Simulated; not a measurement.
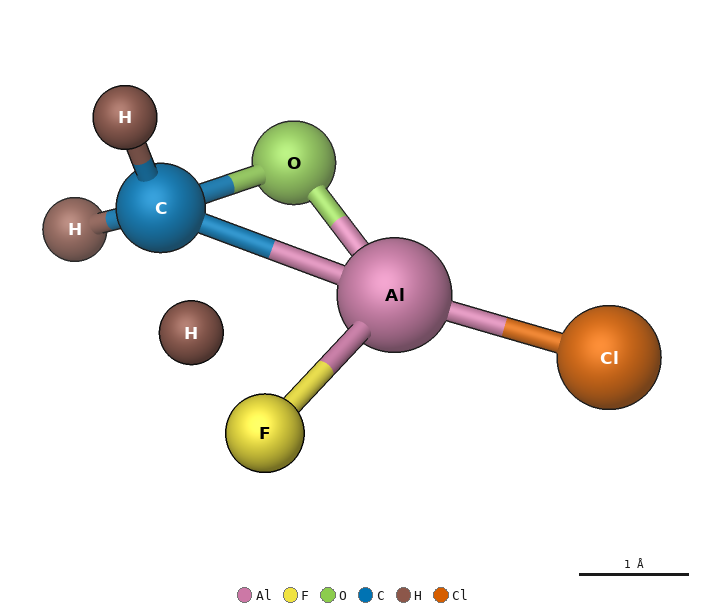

The picture shows the input geometry.

Input:

```yaml
crystal:
  periodic: [false, false, false]
  atoms:
    - {symbol: Al, position_ang: [-0.758270, -0.523238, 0.825697]}
    - {symbol: F, position_ang: [-1.229700, -0.612951, -1.226637]}
    - {symbol: O, position_ang: [0.727191, 0.216805, 1.061375]}
    - {symbol: C, position_ang: [0.887208, 0.540159, -0.375901]}
    - {symbol: H, position_ang: [-0.185812, 0.002653, -1.072721]}
    - {symbol: Cl, position_ang: [-2.227928, -1.358837, 2.000913]}
    - {symbol: H, position_ang: [1.833945, 0.100003, -0.729103]}
    - {symbol: H, position_ang: [0.953366, 1.635306, -0.483623]}
basis:
  gaussian: {orbitals: def2-SVP}
hamiltonian: {xc: pbe0, dispersion: d4}
saddle:
  f_tol: 0.04
  max_steps: 70
  order_check: false
  mode_guess:
    - [0.9396, 0.5053, 0.4509]
    - [0.6308, 0.4614, -0.8477]
    - [0.0000, 0.0000, 0.0000]
    - [0.0573, -0.0754, 1.0249]
    - [-1.6277, -0.8912, -0.6281]
    - [0.0000, 0.0000, 0.0000]
    - [0.0000, 0.0000, 0.0000]
    - [0.0000, 0.0000, 0.0000]
```

What the program printed (its end):

```
mean field -24946.06875566 eV, -916.7511177178 hartree, gradient 2.9e-6 eV, S^2 0.000000; 0 other end points of the search recorded, 0 dependent functions left out
the calculation of the forces begins
reference -24946.06878942 eV, -916.7511189586 hartree; 28, 28 occupied and 65, 65 virtual orbitals, 943 factors
these checks for a lower state are left out or cut short: stability, starts, cluster_reference, orbital_swaps, neighbouring_geometries, increment
943 factors; integrals over basis functions are off by at most 5.1e-4 eV
mean field -24946.06564173 eV, -916.7510032831 hartree, gradient 8.6e-7 eV, S^2 0.000000; 0 other end points of the search recorded, 0 dependent functions left out
the calculation of the forces begins
reference -24946.06567532 eV, -916.7510045173 hartree; 28, 28 occupied and 65, 65 virtual orbitals, 943 factors
these checks for a lower state are left out or cut short: stability, starts, cluster_reference, orbital_swaps, neighbouring_geometries, increment
943 factors; integrals over basis functions are off by at most 5.1e-4 eV
mean field -24946.06875521 eV, -916.7511177014 hartree, gradient 1.2e-6 eV, S^2 0.000000; 0 other end points of the search recorded, 0 dependent functions left out
the calculation of the forces begins
reference -24946.06878898 eV, -916.7511189421 hartree; 28, 28 occupied and 65, 65 virtual orbitals, 943 factors
these checks for a lower state are left out or cut short: stability, starts, cluster_reference, orbital_swaps, neighbouring_geometries, increment
943 factors; integrals over basis functions are off by at most 5.1e-4 eV
mean field -24946.06862773 eV, -916.7511130164 hartree, gradient 1.2e-6 eV, S^2 0.000000; 0 other end points of the search recorded, 0 dependent functions left out
the calculation of the forces begins
reference -24946.06866147 eV, -916.7511142564 hartree; 28, 28 occupied and 65, 65 virtual orbitals, 943 factors
saddle step  68: F+E_penalty+E_count = -24946.16396035 eV  max|allowed force component| = 3.945e-2 eV/Å  curvature = -0.0138 eV/Å²  mode residual = 5.15e-2 eV/Å²  Δτ_max = 0.0488 Å  (19 rotations, 27 force calls, 417 SCF iters)  cluster: 3 rotations left out, max|force component along them| = 8.892e-8 eV/Å
Error: the saddle search stopped after 68 steps at a force within `saddle.f_tol`, on a geometry that it can call neither a saddle nor a minimum. The deciding curvature is -0.014 ± 0.585 eV/Å² (`saddle.curvature_tol` = 5.0e-2) with a residual of 5.15e-2 eV/Å² (`saddle.rotation.residual_tol` = 1.0e-1); the other curvature read beside it is +0.000 ± 0.011 eV/Å². A curvature within its tolerance of zero comes of noisy forces (tighten `saddle.dr2_threshold` and, under a hybrid functional on plane waves, `saddle.exx_energy_threshold`; in a Gaussian basis set `accuracy: high`), of a flat stretch of a valley (tighten `saddle.f_tol`), or of solves that end off the electron count, as they can under `cold` smearing where the levels leave a gap (set `scf.occupations.method` to `fixed`, `gaussian`, `fermi_dirac` or, not under a hybrid functional, `methfessel_paxton`). For a residual above its tolerance raise `saddle.rotation.max_rotations` and `saddle.rotation.max_unguided_rotations`, or loosen `saddle.rotation.residual_tol` where the forces' noise keeps it out of reach. The ± is a reading's asymmetry, taken as the error of a positive curvature. Such a curvature stays undecided where it or the other curvature read, less its own ±, is not over `saddle.curvature_tol`. A negative one must be confirmed at half of `saddle.amplitude`, with the atoms moved between the exchange–correlation grid's points (not under `hamiltonian.xc: hf`) and by an estimate at the nearby stationary point. Where `saddle.amplitude` is far under its default, raise it towards the default first. Otherwise see `saddle.amplitude`. From 52 of its steps this search moved with no negative curvature along its mode to follow. A search started from a geometry of this one does not count those moves and, where it converges, warns only of its own
F+E_penalty+E_count at the last step = -24946.16396035 eV
to start another search from the last step: its geometry and its mode (saddle.mode_guess, Cartesian):
  atoms:
    - { symbol: Al, position_ang: [0.18060057, 0.05815539, 1.81634274] }
    - { symbol: F, position_ang: [-3.05727955, -1.80059142, -3.78711270] }
    - { symbol: O, position_ang: [1.71238943, 0.70067619, 2.22533728] }
    - { symbol: C, position_ang: [1.51199429, 0.87357158, 0.76407175] }
    - { symbol: H, position_ang: [-2.61159628, -1.18347233, -4.30368254] }
    - { symbol: Cl, position_ang: [-1.44969391, -0.88297811, 2.68158401] }
    - { symbol: H, position_ang: [2.23287177, 0.30662463, 0.15484734] }
    - { symbol: H, position_ang: [1.48071368, 1.92791408, 0.44861212] }
  mode_guess:
    - [0.01570821, -0.00309769, -0.08392808]
    - [-0.16174569, 0.26020934, 0.36308762]
    - [-0.03487758, -0.00807624, 0.11581824]
    - [0.11615284, 0.07513010, 0.10425719]
    - [-0.21647512, -0.43869538, -0.50678465]
    - [-0.04576176, -0.09757207, -0.29976070]
    - [0.18628698, 0.11872472, 0.14525073]
    - [0.14071212, 0.09337721, 0.16205966]
```

The run did not converge.

The run behind this (8 atoms in its input) lasted 3.7 min of wall time on 4 threads (processor not recorded). The program was a development build.
